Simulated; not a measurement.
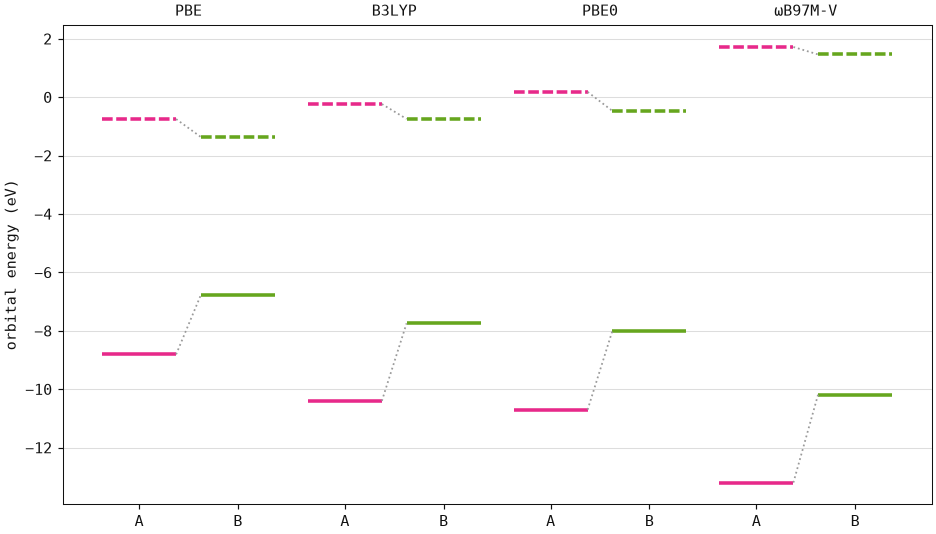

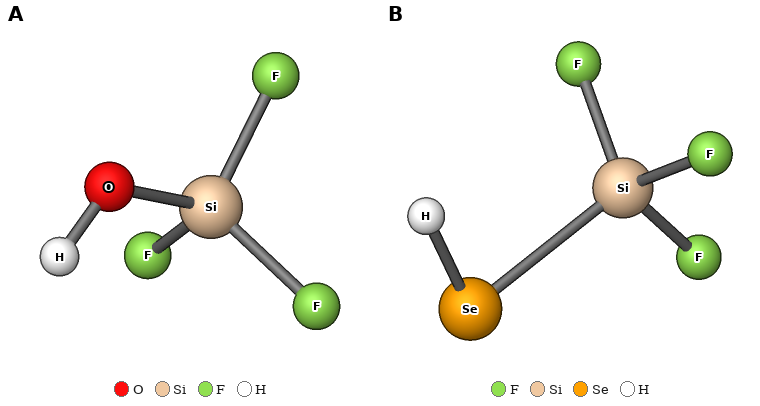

One change: A, SiHOF₃ (SMILES O[Si](F)(F)F), becomes B, SiHSeF₃ (SMILES F[Si](F)(F)[SeH]). OH on Si is replaced by SeH. HOMO (solid) and LUMO (dashed) computed in def2-TZVPP at PBE0-D4/def2-TZVP geometries, both minima by their frequencies, gas phase. Empty levels above zero depend strongly on the basis.

**What does the change do to HOMO and LUMO?**

PBE: the HOMO rises by 2.03 eV, the LUMO falls by 0.61 eV, and the separation goes from 8.06 to 5.41 eV. B3LYP: the HOMO rises by 2.66 eV, the LUMO falls by 0.51 eV, and the separation goes from 10.17 to 7.00 eV. PBE0: the HOMO rises by 2.70 eV, the LUMO falls by 0.65 eV, and the separation goes from 10.88 to 7.54 eV. ωB97M-V: the HOMO rises by 3.02 eV, the LUMO falls by 0.26 eV, and the separation goes from 14.92 to 11.65 eV.

**Do the functionals agree on the effect?**

They agree on the direction for both levels; the HOMO shift lies between 2.03 and 3.02 eV and the LUMO shift between −0.65 and −0.26 eV, while the separations themselves differ by up to 6.9 eV between functionals.
